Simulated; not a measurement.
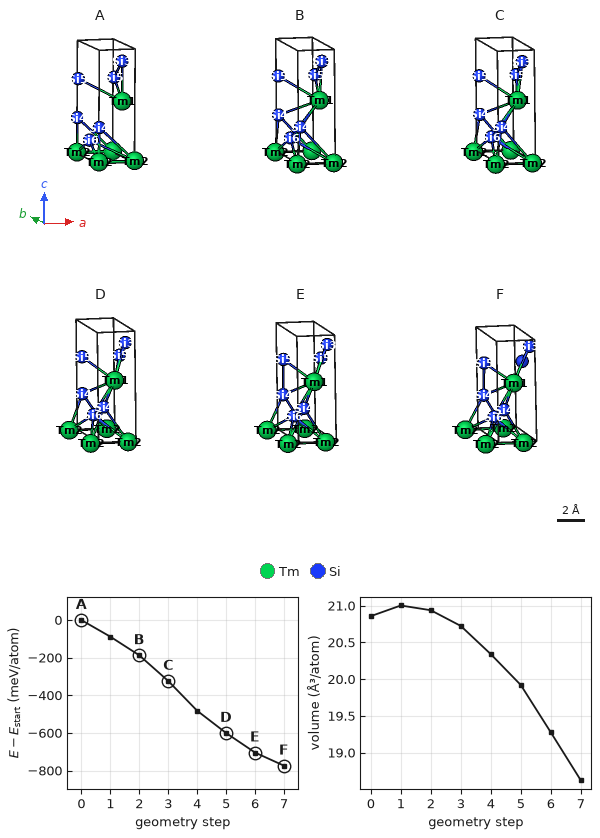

Frames of a relaxation of a crystal of TmSi2 (a generated structure, set up in P1) (coarse preliminary run), marked on the history of the run. The picture is a ball-and-stick view of the cell of the calculation, seen slightly off an axis.

Computed with DFT PBE, scalar-relativistic, plane waves, PAW; 4f electrons in the core of a trivalent norm-conserving potential.

The input:
```yaml
crystal:
  lattice:
    - [0.0032988064, 0.036180465, -2.872064795]
    - [2.5295573974, -4.2793698454, 0.0510566978]
    - [-7.6377672611, -4.3077148965, 0.0624047174]
  atoms:
    - { symbol: Tm, position: [0.9637269349, 0.5142564191, 0.4939464474] }
    - { symbol: Tm, position: [0.002216341, -0.0079964326, 0.0143023119] }
    - { symbol: Si, position: [0.9639356149, 0.5315168411, 0.8453244936] }
    - { symbol: Si, position: [1.0161074801, 0.0022644766, 0.3181301924] }
    - { symbol: Si, position: [1.0122444873, -0.0270179066, 0.6643894687] }
    - { symbol: Si, position: [0.0417691419, 0.4869766024, 0.163907086] }
basis:
  ecutwfc: 690
kpoints:
  mp_grid: { grid: [8, 4, 4] }
hamiltonian:
  xc: pbe
  pseudopotentials:
    kind: paw
    paw: { Tm: "pseudopotentials/pbe/nc/lanthanide_3plus/Tm.nc.paw" }
scf:
  occupations: { method: gaussian, width: 0.2 }
  lower_state_search: "off"
output:
  forces: true
  stress: true
  eigenvalues: true
relax:
  adjacent_minimum: "off"
  f_tol: 0.025
  max_steps: 60
  cell: { stress_tol: 0.25 }
```

Run as
```bash
dft run input.yaml --threads 1 --pin off --max-ram 2560MiB --backend cpu --events-out ev --progress --plain --runs-dir out
```

### What happens along the run?

The run was cut off at its time limit before the relaxation converged, so the last structure is only a point on the way. After 7 geometry steps the energy has fallen by 774 meV per atom. The largest force component goes from 1.4 to 0.3 eV/Å. The pressure goes from 1.84 to −0.81 GPa. The largest move relative to the cell is that of Tm2, 1.02 Å roughly along −a. By element the largest moves are Tm 1.02 Å, Si 0.57 Å. Cell: a 2.872 → 3.064 Å (+6.7 %), b 4.971 → 4.764 Å (−4.2 %), c 8.769 → 7.740 Å (−11.7 %), α 91.2° → 81.6°, β 90.8° → 90.7°, γ 91.2° → 90.4°. Volume −10.7 %. Near-neighbour distances that change, for instance: Tm2–Si3 4.318 → 2.957 Å, Tm1–Si5 4.114 → 2.931 Å, Tm2–Si5 4.152 → 3.101 Å, Tm1–Si3 4.243 → 3.196 Å. New bonds form, among them: Tm1–Si5 (4.11 → 2.93 Å), Tm1–Si6 (3.89 → 2.98 Å), Tm2–Si3 (4.32 → 2.96 Å). Bond angles that change, for instance: Tm1–Si5–Tm2 118.0° → 81.0°, Tm1–Si3–Tm2 118.1° → 82.3°, Tm1–Si5–Si3 171.3° → 143.0°. The space group stays P1 (No. 1). Cost: 9.4 min on 1 thread of Intel(R) Xeon(R) Processor @ 2.50GHz (Skylake/Cascade Lake), with other jobs on the host, peak memory 0.66 GiB. From step 0 to 2: Tm1 moves most (0.35 Å), volume +0.4 %, energy −187 meV per atom. From step 2 to 3: Tm1 moves most (0.20 Å), volume −1.0 %, energy −136 meV per atom. From step 3 to 5: Tm2 moves most (0.40 Å), volume −3.9 %, energy −276 meV per atom. From step 5 to 6: Tm2 moves most (0.21 Å), volume −3.2 %, energy −104 meV per atom. From step 6 to 7: Tm and Si atoms move most (0.18 Å), volume −3.4 %, energy −69.8 meV per atom.

| step | E − E(0), meV/atom | largest force component, eV/Å | pressure, GPa | volume, Å³/atom |
| --- | --- | --- | --- | --- |
| 0 | 0.00 | 1.4472 | 1.84 | 20.858 |
| 1 | -88.20 | 0.8465 | 0.05 | 21.003 |
| 2 | -187.12 | 1.3979 | -0.53 | 20.939 |
| 3 | -323.41 | 1.4005 | -1.18 | 20.725 |
| 4 | -481.53 | 1.5262 | -1.93 | 20.342 |
| 5 | -599.87 | 1.3588 | -2.38 | 19.922 |
| 6 | -703.76 | 0.9655 | -2.16 | 19.278 |
| 7 | -773.57 | 0.3006 | -0.81 | 18.626 |
